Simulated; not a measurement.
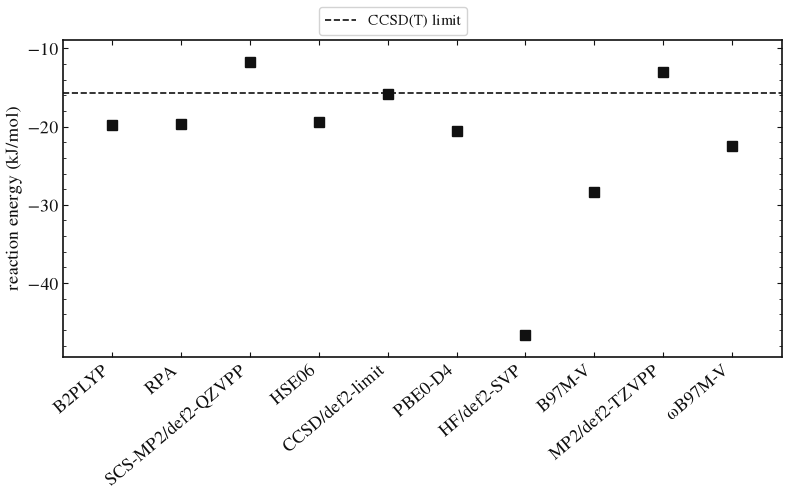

Electronic reaction energy of C₂H₄BrCl (CC(Cl)Br) + CH₄O (CO) → C₃H₇ClO (COC(C)Cl) + HBr (Br) (SMILES in brackets) at several levels (functionals in def2-TZVPP unless a basis is named), isolated molecules at PBE0-D4 triple-zeta geometries, minima by their frequencies, no zero-point or thermal terms. The line is frozen-core CCSD(T) at the basis limit (MP2 extrapolated from triple and quadruple zeta, plus CCSD(T) less MP2 in a smaller set). B2PLYP and RPA hold a correlation term that converges slowly with the basis, so part of the distance to the limit is basis error. No dispersion term is added to B2PLYP and HSE06. The distance of SCS-MP2/def2-QZVPP, HF/def2-SVP and MP2/def2-TZVPP to the limit includes basis error. The limit lies 4.6 kJ/mol from CCSD(T)/def2-TZVPP, so the line itself is uncertain by a part of that.

**Which level comes closest to the line (CCSD(T) limit), and which misses most?**

Closest CCSD/def2-limit (−15.8 kJ/mol), against −15.8 kJ/mol; farthest HF/def2-SVP (−46.6 kJ/mol).

**What do zero-point energy and temperature add?**

Zero-point change −7.3 kJ/mol; at 298.15 K and 1 bar the CCSD(T) limit plus thermal terms gives an enthalpy of reaction of −22.2 and a free energy of −14.5 kJ/mol (harmonic PBE0-D4 modes, ideal gas).

Note: no scalar relativity up to krypton; outer-core shells are correlated without core-valence functions, which makes the correlated values less sure; one conformer of each flexible molecule.
